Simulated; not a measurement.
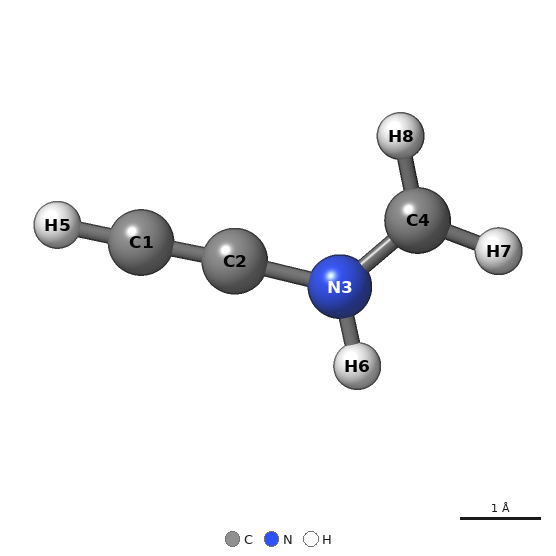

The view is orthographic, and the bar gives the scale. Charge +1, singlet. The computed structure is the end point of a PBE0-D4/def2-TZVP optimisation. No frequency run is at hand to confirm it as a minimum.

Reconstruct the coordinates (Å) as seen: x to the right, y up, z towards the viewer, origin at the mean of the atomic positions.

```xyz
8
C3H4N
C   -2.06   0.08  -0.07
C   -0.89  -0.16  -0.05
N    0.42  -0.48  -0.04
C    1.40   0.35   0.10
H   -3.11   0.30  -0.09
H    0.64  -1.47  -0.14
H    2.41  -0.03   0.09
H    1.18   1.41   0.21
```

The PBE0-D4/def2-TZVP run behind this (8 atoms in its input) took 13 s on 2 threads of Arm Neoverse V2. The host was shared with other jobs. The program was a development build.
